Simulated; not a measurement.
# RbPO3: one candidate structure, part 3 of 3

Aim: relax RbPO3 from this start, KIO3 type (R3m, No. 160), and see where it ends.

DFT PBE, scalar-relativistic, plane waves, PAW.

**4. Full relaxation**

Contents of input.yaml:

```yaml
crystal:
  lattice:
    - [3.0919032412, 1.7851111686, 3.1116282649]
    - [-3.0919032412, 1.7851111686, 3.1116282649]
    - [0.0, -3.5702223372, 3.1116282649]
  atoms:
    - { symbol: Rb, position: [0.9812887403, 0.9812887403, 0.9812887403] }
    - { symbol: P, position: [0.4341901058, 0.4341901058, 0.4341901058] }
    - { symbol: O, position: [0.5695464536, 0.1503282468, 0.5695464536] }
    - { symbol: O, position: [0.5695464536, 0.5695464536, 0.1503282468] }
    - { symbol: O, position: [0.1503282468, 0.5695464536, 0.5695464536] }
basis:
  ecutwfc: 420
kpoints:
  mp_grid: { grid: [6, 6, 6] }
hamiltonian:
  xc: pbe
scf:
  occupations: { method: gaussian, width: 0.02 }
output:
  forces: true
  stress: true
  eigenvalues: true
relax:
  adjacent_minimum: "off"
  f_tol: 0.01
  max_steps: 80
  cell: { stress_tol: 0.05 }
```

Run with:

```sh
$ dft run input.yaml --threads 1 --pin off --max-ram 2560MiB --backend cpu --events-out ev --progress --plain --runs-dir out
```

Standard output:

```text
Warning: RAYON_NUM_THREADS=1 ignored (pool sized by the plan → 1); use --threads N
Engine: dft, x86_64-unknown-linux-gnu
Pseudopotentials: kind: paw
Pseudopotential: Rb, paw, valence charge 9, recommended cutoff 420 eV (normal), Rb.paw
Pseudopotential: P, paw, valence charge 5, recommended cutoff 420 eV (normal), P.paw
Pseudopotential: O, paw, valence charge 6, recommended cutoff 420 eV (normal), O.paw
Functional definition: PBE
  parameter kappa = 0.804
  parameter beta = 0.06672455060314922
  exchange = pbe_x(kappa = kappa, mu = beta*pi^2/3)
  correlation = pbe_c(beta = beta)
Crystal: 5 atoms, lattice volume = 103.046 Å³
Basis set: ecut = 420 eV, 1979 PW (Γ), exchange–correlation on 64×64×64 points (8 copies of the dense FFT grid, shifted against one another)
Bands: 21, of which v1, the nominal top of the filled ones, is band 16 counted from 1 (15 counted from 0)
Symmetry: 6 space group operations
Space group: R3m (ITA 160), of the structure as read, at distance tolerance 4.7e-5 Å
k-points: 32 of 216 (time reversal used)
Non-local potential: Rb, projectors of the file, l = 0: 3, l = 1: 2, l = 2: 2
Non-local potential: P, projectors of the file, l = 0: 2, l = 1: 2, l = 2: 2
Non-local potential: O, projectors of the file, l = 0: 2, l = 1: 2, l = 2: 1
PAW form: soft (Blöchl's): semilocal exchange-correlation on the pseudo side does not see the compensation charge
PAW one-centre angular grid: Rb, 110 points (default); XC on 64 Gauss nodes
PAW one-centre angular grid: P, 110 points (default); XC on 64 Gauss nodes
PAW one-centre angular grid: O, 110 points (default); XC on 64 Gauss nodes
Initial density: superposition of atomic densities (neutral atoms: chi_scale 0, normalization atom), corrected by the library's trained network
Initial wavefunctions: pseudopotential atomic-orbital guess
Functional: x = pbe(κ = 0.804, μ = 0.2195149727645171), c = pbe(β = 0.06672455060314922)
SCF iter   1: F=—  HF=-5728.053606 eV  |F-HF|=—  |Δ(HF+E_count)|=         —  Δρ=3.69e-3  dr2=9.79e-3  ethr=1.77e-3  ⟨swp⟩=8.4  Hψ=4475  notcnv=0
preconditioner: auto → Resta (q_TF=auto, 2.245 Å⁻¹)  ε∞=3.0  [insulator: Δε(μ)=3.325 eV  Ē_g=14.174 eV  σ=0.020 eV  W_gap=1.00  n_scr=20 (ndim 8)  ℏωp=20.0 eV  f_vac=0.145  D(μ)=0.00/eV (n_scr^D=0)  ε∞_Penn≈3.0]
SCF iter   2: F=—  HF=-5728.052440 eV  |F-HF|=—  |Δ(HF+E_count)|=   1.17e-3  Δρ=1.69e-3  dr2=1.50e-3  ethr=3.06e-5  ⟨swp⟩=3.2  Hψ=1539  notcnv=0  defer=32
SCF iter   3: F=—  HF=-5728.052763 eV  |F-HF|=—  |Δ(HF+E_count)|=   3.23e-4  Δρ=6.63e-4  dr2=4.22e-4  ethr=4.69e-6  ⟨swp⟩=2.1  Hψ=1044  notcnv=0  defer=32
SCF iter   4: F=—  HF=-5728.052870 eV  |F-HF|=—  |Δ(HF+E_count)|=   1.08e-4  Δρ=1.46e-4  dr2=2.93e-5  ethr=1.32e-6  ⟨swp⟩=2.1  Hψ=976  notcnv=0  defer=32
SCF iter   5: F=—  HF=-5728.052793 eV  |F-HF|=—  |Δ(HF+E_count)|=   7.71e-5  Δρ=4.10e-5  dr2=1.86e-6  ethr=9.15e-8  ⟨swp⟩=2.7  Hψ=1169  notcnv=0  defer=32
SCF iter   6: F=-5728.052795 eV  HF=-5728.052795 eV  |F-HF|=1.04e-7  |Δ(HF+E_count)|=   1.40e-6  Δρ=6.66e-6  dr2=5.06e-8  ethr=3.13e-10  ⟨swp⟩=9.9  Hψ=4166  notcnv=0
SCF 1 converged in 6 iterations: F = -5728.052795 eV  dr2 = 5.06e-8
relax step   1: F+E_penalty+E_count = -5728.05279489 eV  Δ(F+E_penalty+E_count) = +0.000e0 eV  max|allowed force component| = 2.796e-3 eV/Å  Δτ_max = 0.0000 Å  P = +0.072 GPa  Ω = 103.046 Å³  (6 SCF iters, dr2 threshold 1.00e-7 eV, accepted)
Crystal: 5 atoms, lattice volume = 103.604 Å³
Basis set: ecut = 420 eV, 1997 PW (Γ), exchange–correlation on 64×64×64 points (8 copies of the dense FFT grid, shifted against one another)
Initial density: handed on by an earlier stage of this run
Initial wavefunctions: those handed on with the density
iter 1 solved again at ethr=1.16e-6 eV; its pass at ethr=3.10e-3 eV (dr2=3.72e-4 eV) is discarded
SCF iter   1: F=—  HF=-5728.053082 eV  |F-HF|=—  |Δ(HF+E_count)|=         —  Δρ=6.97e-4  dr2=3.50e-4  ethr=1.16e-6  ⟨swp⟩=2.1  Hψ=4787  notcnv=0
preconditioner: auto → Resta (q_TF=auto, 2.243 Å⁻¹)  ε∞=3.0  [insulator: Δε(μ)=3.287 eV  Ē_g=14.149 eV  σ=0.020 eV  W_gap=1.00  n_scr=20 (ndim 8)  ℏωp=20.0 eV  f_vac=0.151  D(μ)=0.00/eV (n_scr^D=0)  ε∞_Penn≈3.0]
SCF iter   2: F=—  HF=-5728.053065 eV  |F-HF|=—  |Δ(HF+E_count)|=   1.78e-5  Δρ=3.62e-4  dr2=9.52e-5  ethr=1.09e-6  ⟨swp⟩=2.0  Hψ=736  notcnv=0
SCF iter   3: F=—  HF=-5728.052985 eV  |F-HF|=—  |Δ(HF+E_count)|=   7.97e-5  Δρ=5.34e-5  dr2=3.49e-6  ethr=2.98e-7  ⟨swp⟩=2.5  Hψ=1106  notcnv=0
SCF iter   4: F=-5728.052988 eV  HF=-5728.052988 eV  |F-HF|=9.12e-8  |Δ(HF+E_count)|=   2.70e-6  Δρ=1.02e-5  dr2=1.34e-7  ethr=8.21e-10  ⟨swp⟩=6.3  Hψ=4050  notcnv=0
SCF 2 converged in 4 iterations: F = -5728.052988 eV  dr2 = 1.34e-7
relax step   2: F+E_penalty+E_count = -5728.05298762 eV  Δ(F+E_penalty+E_count) = -1.927e-4 eV  max|allowed force component| = 2.350e-2 eV/Å  Δτ_max = 0.0058 Å  P = +0.029 GPa  Ω = 103.604 Å³  energy of the carried Pulay correction = -1.295e-3 eV  (4 SCF iters, dr2 threshold 2.63e-7 eV, accepted)
Crystal: 5 atoms, lattice volume = 104.656 Å³
iter 1 solved again at ethr=1.39e-5 eV; its pass at ethr=3.10e-3 eV (dr2=4.45e-3 eV) is discarded
SCF iter   1: F=—  HF=-5728.040829 eV  |F-HF|=—  |Δ(HF+E_count)|=         —  Δρ=2.56e-3  dr2=4.16e-3  ethr=1.39e-5  ⟨swp⟩=2.8  Hψ=4979  notcnv=0
preconditioner: auto → Resta (q_TF=auto, 2.239 Å⁻¹)  ε∞=3.0  [insulator: Δε(μ)=3.321 eV  Ē_g=14.117 eV  σ=0.020 eV  W_gap=1.00  n_scr=20 (ndim 8)  ℏωp=19.9 eV  f_vac=0.162  D(μ)=0.00/eV (n_scr^D=0)  ε∞_Penn≈3.0]
SCF iter   2: F=—  HF=-5728.040666 eV  |F-HF|=—  |Δ(HF+E_count)|=   1.63e-4  Δρ=1.37e-3  dr2=1.44e-3  ethr=1.30e-5  ⟨swp⟩=2.0  Hψ=706  notcnv=0
SCF iter   3: F=—  HF=-5728.040726 eV  |F-HF|=—  |Δ(HF+E_count)|=   6.04e-5  Δρ=3.69e-4  dr2=1.54e-4  ethr=4.50e-6  ⟨swp⟩=2.0  Hψ=1079  notcnv=0
SCF iter   4: F=—  HF=-5728.040718 eV  |F-HF|=—  |Δ(HF+E_count)|=   8.70e-6  Δρ=1.59e-4  dr2=2.64e-5  ethr=4.82e-7  ⟨swp⟩=2.0  Hψ=1125  notcnv=0
SCF iter   5: F=—  HF=-5728.040662 eV  |F-HF|=—  |Δ(HF+E_count)|=   5.57e-5  Δρ=3.39e-5  dr2=2.18e-6  ethr=8.26e-8  ⟨swp⟩=2.0  Hψ=930  notcnv=0
SCF iter   6: F=—  HF=-5728.040663 eV  |F-HF|=—  |Δ(HF+E_count)|=   1.62e-6  Δρ=7.73e-6  dr2=8.95e-8  ethr=6.82e-9  ⟨swp⟩=2.3  Hψ=1062  notcnv=0
SCF iter   7: F=-5728.040664 eV  HF=-5728.040664 eV  |F-HF|=2.36e-9  |Δ(HF+E_count)|=   9.94e-8  Δρ=1.18e-6  dr2=1.73e-9  ethr=2.04e-10  ⟨swp⟩=7.1  Hψ=3303  notcnv=0
SCF 3 converged in 7 iterations: F = -5728.040664 eV  dr2 = 1.73e-9
relax step   3: F+E_penalty+E_count = -5728.04066357 eV  Δ(F+E_penalty+E_count) = +1.232e-2 eV  max|allowed force component| = 5.120e-1 eV/Å  Δτ_max = 0.0305 Å  P = -0.121 GPa  Ω = 104.656 Å³  energy of the carried Pulay correction = -3.748e-3 eV  (7 SCF iters, dr2 threshold 6.53e-8 eV, rejected (line search))
[... 13 lines left out ...]
relax step   4: F+E_penalty+E_count = -5728.05255349 eV  Δ(F+E_penalty+E_count) = +4.341e-4 eV  max|allowed force component| = 2.293e-2 eV/Å  Δτ_max = 0.0061 Å  P = +0.007 GPa  Ω = 104.049 Å³  energy of the carried Pulay correction = -2.348e-3 eV  (8 SCF iters, accepted)
[... 9 lines left out ...]
relax step   5: F+E_penalty+E_count = -5728.05231454 eV  Δ(F+E_penalty+E_count) = +2.389e-4 eV  max|allowed force component| = 3.192e-2 eV/Å  Δτ_max = 0.0017 Å  P = -0.089 GPa  Ω = 104.152 Å³  energy of the carried Pulay correction = -2.574e-3 eV  (5 SCF iters, dr2 threshold 3.29e-8 eV, rejected (line search))
[... 10 lines left out ...]
relax step   6: F+E_penalty+E_count = -5728.05257191 eV  Δ(F+E_penalty+E_count) = -1.843e-5 eV  max|allowed force component| = 8.521e-3 eV/Å  Δτ_max = 0.0008 Å  P = +0.000 GPa  Ω = 104.049 Å³  energy of the carried Pulay correction = -2.347e-3 eV  (7 SCF iters, accepted)
[... 10 lines left out ...]
relax step   7: F+E_penalty+E_count = -5728.05579258 eV  Δ(F+E_penalty+E_count) = -3.221e-3 eV  max|allowed force component| = 8.714e-3 eV/Å  Δτ_max = 0.0000 Å  P = +0.052 GPa  Ω = 104.049 Å³  stress off target by 1.48e-1 GPa  SCF on the basis re-selected at this cell (its energy is not comparable with the rows above)  (6 SCF iters)
[... 11 lines left out ...]
relax step   8: F+E_penalty+E_count = -5728.05510998 eV  Δ(F+E_penalty+E_count) = +6.826e-4 eV  max|allowed force component| = 1.772e-3 eV/Å  Δτ_max = 0.0033 Å  P = +0.022 GPa  Ω = 104.514 Å³  energy of the carried Pulay correction = -1.082e-3 eV  (6 SCF iters, dr2 threshold 5.48e-8 eV, accepted)
[... 11 lines left out ...]
relax step   9: F+E_penalty+E_count = -5728.05460355 eV  Δ(F+E_penalty+E_count) = +5.064e-4 eV  max|allowed force component| = 2.088e-3 eV/Å  Δτ_max = 0.0025 Å  P = +0.005 GPa  Ω = 104.747 Å³  energy of the carried Pulay correction = -1.632e-3 eV  (7 SCF iters, accepted)
iter 1 solved again at ethr=8.74e-8 eV; its pass at ethr=3.10e-3 eV (dr2=2.80e-5 eV) is discarded
SCF iter   1: F=—  HF=-5728.056120 eV  |F-HF|=—  |Δ(HF+E_count)|=         —  Δρ=9.00e-5  dr2=6.52e-7  ethr=8.74e-8  ⟨swp⟩=5.2  Hψ=6857  notcnv=0
preconditioner: auto → Resta (q_TF=auto, 2.239 Å⁻¹)  ε∞=3.0  [insulator: Δε(μ)=3.294 eV  Ē_g=14.127 eV  σ=0.020 eV  W_gap=1.00  n_scr=20 (ndim 8)  ℏωp=19.9 eV  f_vac=0.155  D(μ)=0.00/eV (n_scr^D=0)  ε∞_Penn≈3.0]
SCF iter   2: F=—  HF=-5728.056258 eV  |F-HF|=—  |Δ(HF+E_count)|=   1.38e-4  Δρ=4.49e-5  dr2=1.80e-7  ethr=2.04e-9  ⟨swp⟩=2.2  Hψ=1212  notcnv=0
SCF iter   3: F=—  HF=-5728.056324 eV  |F-HF|=—  |Δ(HF+E_count)|=   6.63e-5  Δρ=1.37e-5  dr2=3.47e-8  ethr=5.61e-10  ⟨swp⟩=2.4  Hψ=1173  notcnv=0
SCF iter   4: F=—  HF=-5728.056329 eV  |F-HF|=—  |Δ(HF+E_count)|=   5.25e-6  Δρ=9.24e-7  dr2=4.73e-10  ethr=1.09e-10  ⟨swp⟩=2.1  Hψ=1170  notcnv=0
SCF iter   5: F=—  HF=-5728.056329 eV  |F-HF|=—  |Δ(HF+E_count)|=   2.03e-9  Δρ=2.59e-7  dr2=5.97e-11  ethr=1.00e-12  ⟨swp⟩=7.9  Hψ=3338  notcnv=0
SCF iter   6: F=-5728.056329 eV  HF=-5728.056329 eV  |F-HF|=2.00e-11  |Δ(HF+E_count)|=  4.00e-11  Δρ=5.33e-8  dr2=4.89e-12  ethr=1.00e-12  ⟨swp⟩=4.6  Hψ=2283  notcnv=0
SCF 10 converged in 6 iterations: F = -5728.056329 eV  dr2 = 4.89e-12
relax step  10: F+E_penalty+E_count = -5728.05632930 eV  Δ(F+E_penalty+E_count) = -1.726e-3 eV  max|allowed force component| = 2.066e-3 eV/Å  Δτ_max = 0.0000 Å  P = +0.017 GPa  Ω = 104.747 Å³  stress off target by 4.91e-2 GPa  SCF on the basis re-selected at this cell (its energy is not comparable with the rows above)  (6 SCF iters)
basis re-selected at this cell: Δ(F+E_penalty+E_count) = -1.726e-3 eV, ΔP = +0.012 GPa vs the last step (what re-selecting the basis moved, of the pressure what is left beyond the Pulay correction that the steps carried, after the strain that the cell walked since its last selection, with what the two solves' SCF thresholds leave and, on support functions, any second-order correction that the steps lacked; it is no measure of the basis error at this ecutwfc). This SCF's stress stands 4.91e-2 GPa from its target on what of the cell is left free (relax.cell.stress_tol is 5.00e-2 GPa) and its largest allowed force component is 2.07e-3 eV/Å (relax.f_tol is 1.00e-2 eV/Å): within both
SCF converged after 6 iterations
Free energy (F): -5728.056329 eV
Harris-Foulkes:  -5728.056329 eV  (|F-HF|=2.00e-11)
Internal energy: -5728.056329 eV  (E = F + TS)
E sigma→0 (E₀):  -5728.056329 eV
Fermi energy:    2.799107 eV
--- Per-component energies (eV) ---
  E_band       = -217.399372
  E_kinetic    = 796.287070
  E_local      = -2184.018450  (includes V_loc(G=0)·N_el)
  E_nonlocal   = 348.692662
  E_hartree    = 727.612157
  E_xc         = -415.181890
  E_vxc        = -482.002907  (∫ρ·V_xc dr)
  E_paw        = -3661.402822  (= ΣΔE_a)
  E_vpaw       = -151.589345  (= ΣTr[D̂ρ^β])
  E_aug_tail   = 0.007296  (compensation charges beyond the density's cutoff)
  E_ewald      = -1340.052353
  E_smearing   = -0.000000  (= −TS)
  E_closure    = 0.000000  (closes the sum)
  Σ components = -5728.056329   (vs F -5728.056329, Δ=0.00e0)
--- Forces (eV/Å), atoms counted from 1 ---
  atom   1  Rb    -0.00000000     0.00000000    -0.00206634
  atom   2  P      0.00000000    -0.00000000     0.00027943
  atom   3  O     -0.00011418     0.00006592     0.00059567
  atom   4  O     -0.00000000    -0.00013185     0.00059567
  atom   5  O      0.00011418     0.00006592     0.00059567
  max |Σ_I F_I| component: 9.28e-8 eV/Å
--- Stress (GPa, compression-positive) ---
        0.000731       0.000000      -0.000000
        0.000000       0.000731       0.000000
       -0.000000       0.000000       0.049139
  P = ⅓ Tr σ = 0.0169 GPa (0.169 kbar)
--- Band table (eV; the first three rows and the last of 32) ---
  k-point 0: bands = ["-22.8263", "-18.4232", "-16.3836", "-16.3836", "-6.9831", "-6.9046", "-6.9046", "-5.0076", "-2.7691", "-2.7691", "-2.3751", "-0.4737", "-0.4737", "-0.3475", "-0.3475", "1.0372", "4.4462", "6.2290", "9.3198", "9.3198", "9.8317"]
  k-point 1: bands = ["-22.8247", "-18.4200", "-16.3919", "-16.3828", "-6.9972", "-6.9101", "-6.9062", "-4.9763", "-2.7632", "-2.7397", "-2.4387", "-0.5670", "-0.5091", "-0.3390", "-0.2948", "0.9988", "4.7187", "6.3087", "9.3370", "9.4751", "9.8439"]
  k-point 2: bands = ["-22.8215", "-18.4134", "-16.4086", "-16.3811", "-7.0231", "-6.9211", "-6.9119", "-4.9078", "-2.7645", "-2.6776", "-2.5513", "-0.7434", "-0.5761", "-0.3276", "-0.1904", "0.9223", "5.3155", "6.4747", "9.1103", "9.8410", "10.0644"]
  k-point 31: bands = ["-22.8117", "-18.3790", "-16.4139", "-16.4139", "-7.1390", "-7.0190", "-7.0190", "-5.0044", "-3.0130", "-2.5855", "-2.5855", "-0.6324", "-0.6324", "-0.0003", "-0.0003", "1.1520", "6.4987", "6.9744", "9.8663", "9.9479", "9.9479"]
--- Relaxed structure (8 steps of the walk, 6 accepted, 2 SCFs on fresh bases) ---
  F+E_penalty+E_count = -5728.05632930 eV   max|allowed force component| = 2.066e-3 eV/Å   (the final SCF, on the basis selected at the relaxed cell)
  cell:  # Å, volume = 104.7468 Å³
    - [3.0745034522298993, 1.775065395769366, 3.1988963153840637]
    - [-3.0745034522298993, 1.775065395769366, 3.1988963153840637]
    - [1.0349411784655339e-17, -3.550130791538732, 3.1988963153840637]
  atoms:
    - { symbol: Rb, position: [0.9794076993447594, 0.9794076993447594, 0.9794076993447594] }
    - { symbol: P, position: [0.4343822550571108, 0.4343822550571108, 0.4343822550571108] }
    - { symbol: O, position: [0.5709148350566982, 0.14928037558473412, 0.5709148350566982] }
    - { symbol: O, position: [0.5709148350566982, 0.5709148350566982, 0.149280375584734] }
    - { symbol: O, position: [0.14928037558473412, 0.5709148350566982, 0.5709148350566982] }
```

Wall time 29 s (1 thread of AMD EPYC 9R45 (Zen 5), shared host); peak memory 0.46 GiB.

Step by step:

| step | energy from step 1 (eV/cell) | largest force component (eV/Å) | pressure (GPa) | volume (Å³) |
| --- | --- | --- | --- | --- |
| 1 | 0.0000 | 0.0028 | 0.07 | 103.05 |
| 2 | -0.0002 | 0.0235 | 0.03 | 103.60 |
| 3 | 0.0121 | 0.5120 | -0.12 | 104.66 |
| 4 | 0.0002 | 0.0229 | 0.01 | 104.05 |
| 5 | 0.0005 | 0.0319 | -0.09 | 104.15 |
| 6 | 0.0002 | 0.0085 | 0.00 | 104.05 |
| 7 | -0.0030 | 0.0087 | 0.05 | 104.05 |
| 8 | -0.0023 | 0.0018 | 0.02 | 104.51 |
| 9 | -0.0018 | 0.0021 | 0.01 | 104.75 |
| 10 | -0.0035 | 0.0021 | 0.02 | 104.75 |

Step 1 is the start. Steps 7, 10 each repeat the geometry before them on a plane-wave basis chosen anew, so the energy can jump there without any move. Steps 3, 5 were tried and not accepted.

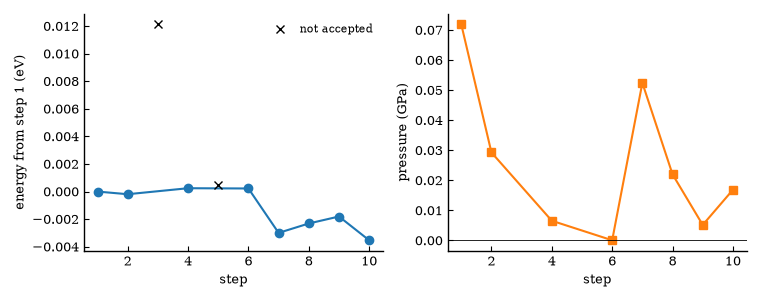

Energy and pressure along the relaxation.

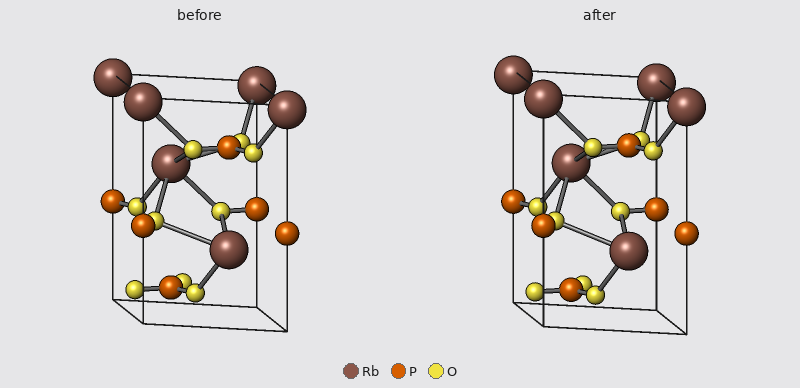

The structure before (left) and after (right) the relaxation, drawn at the same scale.

Lengths and angles in the start's conventional setting:

|  | before | after | change |
| --- | --- | --- | --- |
| a (Å) | 6.184 | 6.149 | -0.6 % |
| b (Å) | 6.184 | 6.149 | -0.6 % |
| c (Å) | 9.335 | 9.597 | +2.8 % |
| volume (Å³/atom) | 20.61 | 20.95 | +1.7 % |
| shortest distance (Å) | 1.497 | 1.497 | 0.0 % |
| space group (0.01 Å) | R3m | R3m | same |

Forces and stress were held to the start's 6 operations: a distortion of lower symmetry was not tested.

**5. Changing settings: occupations.method fermi_dirac, occupations.width 0.001, preconditioner kerker, accuracy low, ecutwfc left out**

Contents of input.yaml:

```yaml
crystal:
  lattice:
    - [3.0745034522, 1.7750653958, 3.1988963154]
    - [-3.0745034522, 1.7750653958, 3.1988963154]
    - [0.0, -3.5501307915, 3.1988963154]
  atoms:
    - { symbol: Rb, position: [0.9794076993, 0.9794076993, 0.9794076993] }
    - { symbol: P, position: [0.4343822551, 0.4343822551, 0.4343822551] }
    - { symbol: O, position: [0.5709148351, 0.1492803756, 0.5709148351] }
    - { symbol: O, position: [0.5709148351, 0.5709148351, 0.1492803756] }
    - { symbol: O, position: [0.1492803756, 0.5709148351, 0.5709148351] }
kpoints:
  mp_grid: { grid: [6, 6, 6] }
hamiltonian:
  xc: pbe
scf:
  occupations: { method: fermi_dirac, width: 0.001 }
  mixing: { preconditioner: kerker }
output:
  forces: true
  eigenvalues: true
  stress: true
accuracy: low
```

Run with:

```sh
$ dft run input.yaml --threads 1 --pin off --max-ram 2560MiB --backend cpu --events-out ev --progress --plain --runs-dir out
```

Standard output, cut to the lines that bear on the results:

```text
Warning: RAYON_NUM_THREADS=1 ignored (pool sized by the plan → 1); use --threads N
[...]
[... 5 set-up lines as earlier in the session ...]
[...]
Crystal: 5 atoms, lattice volume = 104.747 Å³
[...]
--- Stress (GPa, compression-positive) ---
        0.000768      -0.000000       0.000000
       -0.000000       0.000768       0.000000
        0.000000       0.000000       0.049078
  P = ⅓ Tr σ = 0.0169 GPa (0.169 kbar)
--- Band table (eV; the first three rows and the last of 32) ---
  k-point 0: bands = ["-22.8264", "-18.4231", "-16.3836", "-16.3836", "-6.9832", "-6.9046", "-6.9046", "-5.0075", "-2.7690", "-2.7690", "-2.3751", "-0.4737", "-0.4737", "-0.3475", "-0.3475", "1.0372", "4.4463", "6.2291", "9.3199", "9.3199"]
[...]
```

Run time: 2.7 s. Hardware: 1 thread of AMD EPYC 9R45 (Zen 5), shared host; peak memory 0.41 GiB.

```
    run     ending       energy change  pressure (GPa)  gap (eV)  force (eV/Å)  cycles   time
 step 4  converged                   0             0.0      3.29          0.00       -   29 s
variant  converged  0.0 meV/atom (σ→0)             0.0      3.29          0.00       8  2.7 s
```

The changed input (smearing, mixing and accuracy level) leaves the energy the same to the digits printed.

**6. Results**

The summary covers parts 1 to 3. Changes of volume or cell count from the first structure of part 1.

Formation energies count from the elements, computed with the same settings in runs not shown here.

```
                          quantity                                                                       value
               cell (conventional)  a = 6.149 Å, b = 6.149 Å, c = 9.597 Å, α = 90.00°, β = 90.00°, γ = 120.00°
                       space group                                                               R3m (No. 160)
                            volume                                                               20.95 Å³/atom
                   gap on the mesh                                                                     3.29 eV
formation energy from the elements                                                              -2.025 eV/atom
```

In words: The space group stayed R3m, and from the first guess the volume went from 15.87 to 20.95 Å³/atom. With -2.03 eV/atom it lies under the elements, which doesn't yet make it stable against other compounds of them.

These are semilocal Kohn-Sham gaps, which aren't the measured quantity. Such gaps usually fall short of the measured ones.
